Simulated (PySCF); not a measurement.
Run report: CH$_{4}$O$_{2}$Si, NMR shielding calculation

The run: NMR shielding calculation of CH$_{4}$O$_{2}$Si, SMILES O=CO[SiH3]. Method and program: GIAO PBE0/pcseg-1 NMR shielding, non-relativistic, gas phase (PySCF 2.14.0).

The geometry comes from this level: GFN2-xTB. It belongs to a series of runs on one base structure; here: PBE0/pcseg-1; conv 1e-08. Figures and captions count atoms from 1; the log counts them from 0 in places.

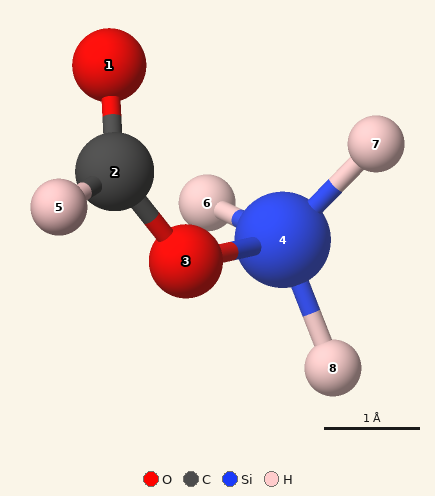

Fig. 1: The structure (ball-and-stick view, seen at a tilt; atoms are numbered from 1 in the order of the input). Bond lengths as drawn: C–H 1.11 Å, C–O 1.19 to 1.31 Å, H–Si 1.46 Å and O–Si 1.67 Å.

Input:
```
{"job": {"kind": "nmr", "xc": "PBE0", "basis": "pcseg-1", "pop": false, "scf": {"conv": 1e-08}}, "charge": 0, "multiplicity": 1}
O      1.551879    -0.945905     0.654963
C      1.467106     0.082411     0.054532
O      0.352316     0.637154    -0.347794
Si    -1.160166    -0.024264    -0.071673
H      2.340637     0.694129    -0.235315
H     -1.225033    -1.328139    -0.720375
H     -1.370682    -0.115842     1.367851
H     -1.947000     1.009869    -0.726753
```

The first line tells a small driver script what to run in PySCF; the rest is the geometry in Å.

Run as:
```bash
OMP_NUM_THREADS=1 python <driver script> task.json out
```

Output:
```
final grid: 67040 points
cycle   1  E = -479.9693247820  dE =  5.937e-01  |g| = 8.184e-01  |ddm| = 2.800e+00
cycle   2  E = -479.7009945561  dE =  2.683e-01  |g| = 1.444e+00  |ddm| = 1.554e+00
cycle   3  E = -480.0882654238  dE = -3.873e-01  |g| = 2.227e-01  |ddm| = 1.081e+00
cycle   4  E = -480.0970042856  dE = -8.739e-03  |g| = 6.520e-02  |ddm| = 1.900e-01
cycle   5  E = -480.0977712287  dE = -7.669e-04  |g| = 7.374e-03  |ddm| = 4.440e-02
cycle   6  E = -480.0977833496  dE = -1.212e-05  |g| = 2.109e-03  |ddm| = 9.554e-03
cycle   7  E = -480.0977843371  dE = -9.875e-07  |g| = 5.432e-04  |ddm| = 2.283e-03
cycle   8  E = -480.0977844015  dE = -6.443e-08  |g| = 1.023e-04  |ddm| = 5.517e-04
cycle   9  E = -480.0977844045  dE = -2.913e-09  |g| = 1.232e-05  |ddm| = 1.546e-04
converged SCF energy = -480.0977844045

GIAO shielding tensors (ppm)
atom      isotropic    diamagn.    paramagn.     s11        s22        s33       span
  0 O      -95.725     399.184    -494.909   -353.226   -214.249    280.299    633.526
  1 C       35.805     247.527    -211.722    -61.094     72.639     95.871    156.965
  2 O      159.640     397.276    -237.636     16.143    225.170    237.606    221.463
  3 Si     383.121     880.802    -497.681    354.648    357.856    436.860     82.212
  4 H       23.730      26.413      -2.683     19.429     23.685     28.075      8.646
  5 H       26.711      29.786      -3.074     23.661     25.099     31.374      7.713
  6 H       26.714      29.794      -3.081     23.662     25.103     31.375      7.713
  7 H       27.183      29.724      -2.541     23.745     26.029     31.775      8.030
```

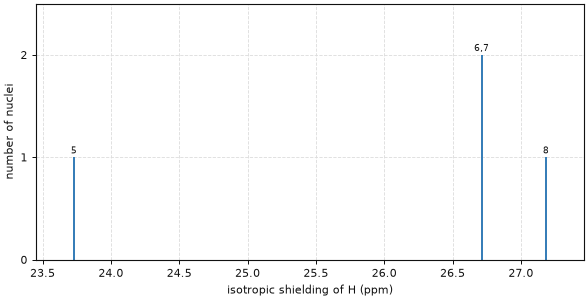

Fig. 2: Isotropic shieldings of the hydrogen nuclei in this fixed geometry, labelled by atom number; shielding grows to the right, so chemical shift grows to the left. The least shielded is H5 (23.7 ppm), the most shielded H8 (27.2 ppm).

Results in brief:

- outcome: converged
- total energy: −480.097784 hartree
- HOMO: −8.45 eV
- LUMO: −0.07 eV
- dipole moment: 1.92 D
- isotropic shielding, O: −95.7 to 159.6 ppm
- isotropic shielding, C: 35.8 ppm
- isotropic shielding, Si: 383.1 ppm
- isotropic shielding, H: 23.7 to 27.2 ppm
- hardware: 1 CPU thread, shared host
- wall time: 3.1 s
- peak memory: 0.43 GiB

Settings chosen away from the usual ones: PBE0/pcseg-1; conv 1e-08.

Hardware used: one thread of Arm Neoverse V1. The machine was shared with other jobs.
